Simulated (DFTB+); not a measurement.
## Run report: Si2H4SF2, geometry relaxation

- system: Si2H4SF2, SMILES F[SiH2][SiH](F)S
- method: GFN1-xTB, R-SCC, dispersion built in (DFTB+ 25.1)

The geometry comes from this level: GFN2-xTB.

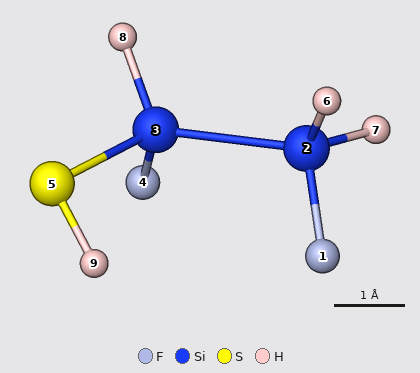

The structure as given in the input (ball-and-stick view, seen at a tilt; atoms are numbered from 1 in the order of the input).

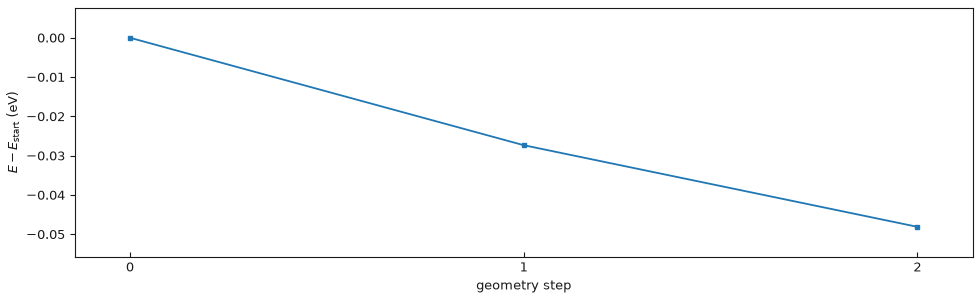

Progress of the relaxation, step by step (steps are counted from 0).

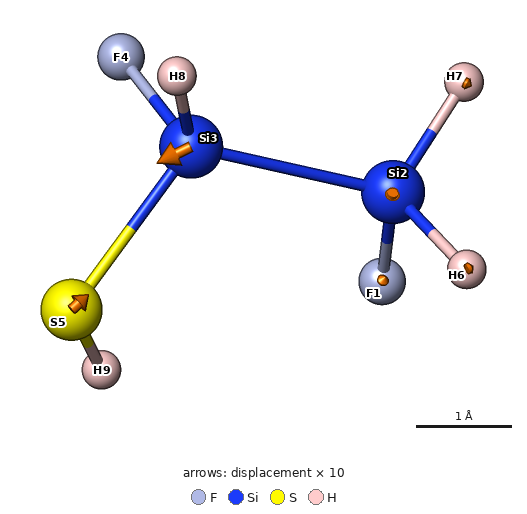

The starting structure with the displacements as orange arrows, magnified 10 times (ball-and-stick view, seen at a tilt). The two geometries are laid on each other by the best rigid fit. Si3 moves most after the best rigid fit: 0.041 Å. Largest moves by element: Si 0.041 Å, S 0.025 Å, H 0.010 Å, F 0.009 Å. Among the contacts that change: Si3–S5 2.153 → 2.092 Å, Si2–Si3 2.303 → 2.337 Å, F1–Si2 1.612 → 1.591 Å, Si3–F4 1.618 → 1.608 Å. Among the angles that change: F4–Si3–S5 107.2° → 109.4°. After 2 geometry steps the energy has fallen by 0.048 eV. (Atoms are counted from 1 in the order of the input.)

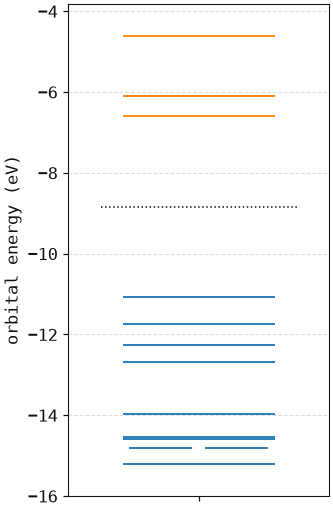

Orbital energies near the frontier; the dotted line parts filled from empty levels, and levels within 0.02 eV of each other stand side by side. Highest filled −11.08 eV, lowest empty −6.60 eV, 4.48 eV apart.

The input that produced these results follows, with the program's output.

**Input (dftb_in.hsd)**
```
Geometry = GenFormat {
  <<< "geo.gen"
}

Driver = GeometryOptimisation {
  Optimiser = Rational {}
  MaxSteps = 200
  Convergence {
    GradElem = 0.01
  }
  AppendGeometries = Yes
}

Hamiltonian = xTB {
  Method = "GFN1-xTB"
  SCCTolerance = 1e-08
}

Analysis {
  PrintForces = Yes
}

Options {
  WriteResultsTag = Yes
}

ParserOptions {
  ParserVersion = 14
}
```

**File geo.gen**
```
9 C
F Si S H
   1  1     -1.303660      0.190750      1.766220
   2  2      0.232270      0.396010      1.320840
   3  2      0.490370     -0.419460     -0.817600
   4  1      0.314410     -2.027650     -0.790370
   5  3     -0.912570      0.350260     -2.257360
   6  4      0.415280      1.837590      1.421120
   7  4      0.990740     -0.323060      2.333930
   8  4      1.767790     -0.241740     -1.479660
   9  4     -1.994630      0.237290     -1.497120
```

Launch command:
```bash
dftb+ > dftb.out
```

**What the program printed**
```
|  DFTB+ development version (commit: a23bfb2)

Reading input file 'dftb_in.hsd'
Parser version: 14

--------------------------------------------------------------------------------

Processed input in HSD format written to 'dftb_pin.hsd'

Starting initialization...
--------------------------------------------------------------------------------
OpenMP threads:              1
Chosen random seed:          426338126
Current stacksize:           unlimited
Mode:                        Geometry optimisation relaxation
Self consistent charges:     Yes
SCC-tolerance:                 0.100000E-07
Max. scc iterations:                    100
Shell resolved Hubbard:      Yes
Spin polarisation:           No
Nr. of up electrons:            16.000000
Nr. of down electrons:          16.000000
Periodic boundaries:         No
Electronic solver:           Relatively robust
Mixer:                       Broyden mixer
Mixing parameter:                  0.200000
Nr. of chrg. vec. in memory:            100
Max. SCC-cycles:                        100
Max. nr. of geometry steps:             200
tblite library version:      0.3.0
-> parametrization:          GFN1-xTB
-> repulsion:                Yes
-> dispersion:               Yes
-> halogen bonding:          Yes
-> electrostatics:           Yes
   -> isotropic:             Yes
   -> anisotropic:           No
   -> third-order:           Yes
Electronic temperature:              0.950045E-03 H      0.258520E-01 eV
Initial charges:             Set automatically (system chrg:   0.000E+00)
Included shells:             F:  s, p
                            Si:  s, p, d
                             S:  s, p, d
                             H:  s, s2
Extra options:
                             Mulliken analysis
                             Force calculation
Force type                   original

--------------------------------------------------------------------------------

***  Geometry step: 0

 iSCC Total electronic   Diff electronic      SCC error
    1   -0.20024768E+02    0.00000000E+00    0.85252719E+00
    2   -0.20104663E+02   -0.20024768E+02    0.64803578E+00
    3   -0.20103703E+02   -0.79894320E-01    0.44561384E+00
    4   -0.20109299E+02    0.95991733E-03    0.23663997E+00
    5   -0.20136450E+02   -0.55960690E-02    0.39992103E-01
    6   -0.20137379E+02   -0.27150967E-01    0.14545002E-01
    7   -0.20137293E+02   -0.92938558E-03    0.13225604E-01
    8   -0.20137387E+02    0.86537430E-04    0.47883315E-02
    9   -0.20137402E+02   -0.94385137E-04    0.17086734E-02
   10   -0.20137404E+02   -0.15015385E-04    0.37638563E-03
   11   -0.20137404E+02   -0.17113928E-05    0.29323536E-03
   12   -0.20137404E+02    0.26609808E-07    0.13022551E-03
   13   -0.20137404E+02   -0.48671456E-07    0.61682543E-04
   14   -0.20137404E+02   -0.96390806E-08    0.79415409E-05
   15   -0.20137404E+02   -0.29343994E-08    0.17584168E-05
   16   -0.20137404E+02   -0.22058799E-10    0.64131593E-06
   17   -0.20137404E+02   -0.76738615E-12    0.22542655E-06
   18   -0.20137404E+02   -0.13500312E-12    0.51290474E-07
   19   -0.20137404E+02   -0.46185278E-13    0.37642085E-08

Total Energy:                      -20.0596817660 H         -545.8517 eV
Extrapolated to 0K:                -20.0596817660 H         -545.8517 eV
Total Mermin free energy:          -20.0596817660 H         -545.8517 eV
Force related energy:              -20.0596817660 H         -545.8517 eV

total energy  -2.0059682E+01 H       energy change -2.0059682E+01 H
gradient norm  3.5001642E-02 H/a0    max. gradient  2.1841855E-02 H/a0
step length    0.0000000E+00 a0      max. step      0.0000000E+00 a0

--------------------------------------------------------------------------------

***  Geometry step: 1

 iSCC Total electronic   Diff electronic      SCC error
    1   -0.20139834E+02    0.00000000E+00    0.98453059E-02
    2   -0.20139870E+02   -0.24300087E-02    0.41193248E-02
    3   -0.20139875E+02   -0.36242708E-04    0.29934367E-02
    4   -0.20139875E+02   -0.48718162E-05    0.85911676E-03
    5   -0.20139875E+02   -0.22009510E-06    0.24647786E-03
    6   -0.20139875E+02   -0.49770360E-07    0.53270287E-04
    7   -0.20139875E+02   -0.10778987E-07    0.39471122E-04
    8   -0.20139875E+02   -0.51990767E-09    0.15392511E-04
    9   -0.20139875E+02   -0.83460350E-10    0.17248876E-05
   10   -0.20139875E+02   -0.18225421E-10    0.35669488E-06
   11   -0.20139875E+02   -0.86686214E-12    0.14108294E-06
   12   -0.20139875E+02   -0.35527137E-13    0.31533073E-07
   13   -0.20139875E+02   -0.71054274E-14    0.22759852E-08

Total Energy:                      -20.0606861808 H         -545.8790 eV
Extrapolated to 0K:                -20.0606861808 H         -545.8790 eV
Total Mermin free energy:          -20.0606861808 H         -545.8790 eV
Force related energy:              -20.0606861808 H         -545.8790 eV

total energy  -2.0060686E+01 H       energy change -1.0044148E-03 H
gradient norm  2.2721710E-02 H/a0    max. gradient  1.4548407E-02 H/a0
step length    3.5001642E-02 a0      max. step      2.1841855E-02 a0

--------------------------------------------------------------------------------

***  Geometry step: 2

 iSCC Total electronic   Diff electronic      SCC error
    1   -0.20143669E+02    0.00000000E+00    0.19480105E-01
    2   -0.20143782E+02   -0.37935358E-02    0.85019712E-02
    3   -0.20143798E+02   -0.11353459E-03    0.59058940E-02
    4   -0.20143799E+02   -0.16149768E-04    0.16913076E-02
    5   -0.20143799E+02   -0.74116159E-06    0.43897088E-03
    6   -0.20143799E+02   -0.23955754E-06    0.15017882E-03
    7   -0.20143799E+02   -0.35279189E-07    0.76526579E-04
    8   -0.20143799E+02   -0.38586379E-08    0.35940130E-04
    9   -0.20143799E+02   -0.51842974E-09    0.36568248E-05
   10   -0.20143799E+02   -0.52992277E-10    0.10436888E-05
   11   -0.20143799E+02   -0.16733281E-11    0.22669984E-06
   12   -0.20143799E+02   -0.62172489E-12    0.16733999E-07
   13   -0.20143799E+02   -0.71054274E-14    0.20296331E-08

Total Energy:                      -20.0614496985 H         -545.8998 eV
Extrapolated to 0K:                -20.0614496985 H         -545.8998 eV
Total Mermin free energy:          -20.0614496985 H         -545.8998 eV
Force related energy:              -20.0614496985 H         -545.8998 eV

total energy  -2.0061450E+01 H       energy change -7.6351774E-04 H
gradient norm  1.0303933E-02 H/a0    max. gradient  4.6076004E-03 H/a0
step length    6.6472819E-02 a0      max. step      4.2542743E-02 a0

Geometry converged

--------------------------------------------------------------------------------
--------------------------------------------------------------------------------
SCC                                    +       0.03 ( 64.0%)       0.04 ( 73.1%)
--------------------------------------------------------------------------------
Missing                                +       0.01 ( 36.0%)       0.01 ( 26.9%)
Total                                  =       0.04 (100.0%)       0.05 (100.0%)
--------------------------------------------------------------------------------
```

**File detailed.out**
```
Fermi distribution function

Geometry optimization step: 2

********************************************************************************
 iSCC Total electronic   Diff electronic      SCC error
   13   -0.20143799E+02   -0.71054274E-14    0.20296331E-08
********************************************************************************

 Total charge:    -0.00000000

 Atomic gross charges (e)
 Atom           Charge
    1      -0.23189887
    2       0.34859984
    3       0.36050760
    4      -0.24811851
    5      -0.19330446
    6      -0.07244591
    7      -0.06214542
    8      -0.06548406
    9       0.16428977

Nr. of electrons (up):     32.00000000
Atom populations (up)
 Atom       Population
    1       7.23189887
    2       3.65140016
    3       3.63949240
    4       7.24811851
    5       6.19330446
    6       1.07244591
    7       1.06214542
    8       1.06548406
    9       0.83571023

l-shell populations (up)
 Atom Sh.   l       Population
    1   1   0       1.76359804
    1   2   1       5.46830083
    2   1   0       1.24743193
    2   2   1       1.70872396
    2   3   2       0.69524426
    3   1   0       1.18607648
    3   2   1       1.60051069
    3   3   2       0.85290524
    4   1   0       1.76583084
    4   2   1       5.48228767
    5   1   0       1.87898374
    5   2   1       4.32473784
    5   3   2      -0.01041713
    6   1   0       1.07463752
    6   2   0      -0.00219162
    7   1   0       1.06463685
    7   2   0      -0.00249142
    8   1   0       1.06766842
    8   2   0      -0.00218437
    9   1   0       0.82203615
    9   2   0       0.01367408

Orbital populations (up)
 Atom Sh.   l   m       Population  Label
    1   1   0   0       1.76359804  s
    1   2   1  -1       1.83372775  p_y
    1   2   1   0       1.83341734  p_z
    1   2   1   1       1.80115574  p_x
    2   1   0   0       1.24743193  s
    2   2   1  -1       0.66272203  p_y
    2   2   1   0       0.70680130  p_z
    2   2   1   1       0.33920063  p_x
    2   3   2  -2       0.12027935  d_xy
    2   3   2  -1       0.19559662  d_yz
    2   3   2   0       0.06328973  d_z2
    2   3   2   1       0.15691953  d_xz
    2   3   2   2       0.15915904  d_x2-y2
    3   1   0   0       1.18607648  s
    3   2   1  -1       0.36878382  p_y
    3   2   1   0       0.65104081  p_z
    3   2   1   1       0.58068605  p_x
    3   3   2  -2       0.15991845  d_xy
    3   3   2  -1       0.10151485  d_yz
    3   3   2   0       0.21086624  d_z2
    3   3   2   1       0.20359844  d_xz
    3   3   2   2       0.17700726  d_x2-y2
    4   1   0   0       1.76583084  s
    4   2   1  -1       1.79632453  p_y
    4   2   1   0       1.84515486  p_z
    4   2   1   1       1.84080828  p_x
    5   1   0   0       1.87898374  s
    5   2   1  -1       1.72962729  p_y
    5   2   1   0       1.42030125  p_z
    5   2   1   1       1.17480931  p_x
    5   3   2  -2      -0.00038572  d_xy
    5   3   2  -1      -0.00619782  d_yz
    5   3   2   0      -0.00170402  d_z2
    5   3   2   1      -0.00033015  d_xz
    5   3   2   2      -0.00179942  d_x2-y2
    6   1   0   0       1.07463752  s
    6   2   0   0      -0.00219162  s2
    7   1   0   0       1.06463685  s
    7   2   0   0      -0.00249142  s2
    8   1   0   0       1.06766842  s
    8   2   0   0      -0.00218437  s2
    9   1   0   0       0.82203615  s
    9   2   0   0       0.01367408  s2

Fermi level:                        -0.3249752777 H           -8.8430 eV
Band energy:                       -18.5959974886 H         -506.0228 eV
TS:                                  0.0000000000 H            0.0000 eV
Band free energy (E-TS):           -18.5959974886 H         -506.0228 eV
Extrapolated E(0K):                -18.5959974886 H         -506.0228 eV
Input / Output electrons (q):     32.0000000000     32.0000000000

Energy H0:                         -20.1726461330 H         -548.9256 eV
Energy SCC:                          0.0288468319 H            0.7850 eV
Total Electronic energy:           -20.1437993010 H         -548.1407 eV
Repulsive energy:                    0.0857832066 H            2.3343 eV
Halogen correction energy:           0.0000000000 H            0.0000 eV
Total energy:                      -20.0614496985 H         -545.8998 eV
Extrapolated to 0:                 -20.0614496985 H         -545.8998 eV
Total Mermin free energy:          -20.0614496985 H         -545.8998 eV
Force related energy:              -20.0614496985 H         -545.8998 eV

Non-constrained calculation

SCC converged

Full geometry written in geo_end.{xyz|gen}

Total Forces
    1     -0.003203306221      0.000116695071      0.002212019274
    2      0.002493052025     -0.001444247464     -0.004607600382
    3      0.000852902962     -0.001257779396     -0.000458009231
    4      0.001649541794     -0.001919174510      0.000970406649
    5     -0.001721750763      0.002475784821     -0.001528707421
    6      0.001088684303     -0.001164947299      0.003778791285
    7     -0.000624784985      0.003611204927      0.002145617901
    8     -0.001183748920     -0.000351157777     -0.001582255301
    9      0.000649409806     -0.000066378372     -0.000930262774

Maximal derivative component:        0.460760E-02 au

Dipole moment:    0.11794191    0.43576704    0.18638425 au
Dipole moment:    0.29977846    1.10760943    0.47374154 Debye

Geometry converged
```

**Trajectory as extended XYZ (Å, eV, eV/Å), 3 frames, from step=0 to step=2**
```
9
Properties=species:S:1:pos:R:3 step=0 energy=-545.85175
F    -1.3037    0.1908    1.7662
Si    0.2323    0.3960    1.3208
Si    0.4904   -0.4195   -0.8176
F     0.3144   -2.0276   -0.7904
S    -0.9126    0.3503   -2.2574
H     0.4153    1.8376    1.4211
H     0.9907   -0.3231    2.3339
H     1.7678   -0.2417   -1.4797
H    -1.9946    0.2373   -1.4971
9
Properties=species:S:1:pos:R:3 step=1 energy=-545.87908
F    -1.2999    0.1915    1.7657
Si    0.2272    0.3954    1.3231
Si    0.4826   -0.4211   -0.8292
F     0.3159   -2.0257   -0.7894
S    -0.9074    0.3482   -2.2504
H     0.4160    1.8374    1.4233
H     0.9907   -0.3211    2.3356
H     1.7688   -0.2418   -1.4808
H    -1.9939    0.2374   -1.4980
9
Properties=species:S:1:pos:R:3 step=2 energy=-545.89986
F    -1.2954    0.1929    1.7664
Si    0.2200    0.3934    1.3239
Si    0.4675   -0.4240   -0.8517
F     0.3195   -2.0235   -0.7869
S    -0.8978    0.3449   -2.2372
H     0.4180    1.8366    1.4295
H     0.9903   -0.3156    2.3401
H     1.7701   -0.2422   -1.4837
H    -1.9921    0.2374   -1.5003
```

**Key numbers**

```json
{"quantity": "outcome", "value": "converged"}
{"quantity": "Mermin free energy", "value": "−20.061450 hartree"}
{"quantity": "basis functions", "value": "43"}
{"quantity": "largest force", "value": "0.279 eV/Å"}
{"quantity": "HOMO", "value": "−11.08 eV"}
{"quantity": "LUMO", "value": "−6.60 eV"}
{"quantity": "dipole moment", "value": "1.24 D"}
{"quantity": "hardware", "value": "1 thread of Intel Xeon (Granite Rapids), 32 GiB of memory available, shared host"}
{"quantity": "peak memory", "value": "0.071 GiB"}
```

**Notes**

Settings noted for this run: gtol. These settings are looser than, or depart from, a standard set-up, so the numbers are not reference values for this system.

The DFTB+ run behind this (9 atoms in its input) took 0.08 s of wall time on one thread of Intel Xeon 6975P-C (Granite Rapids). The machine was shared with other jobs.
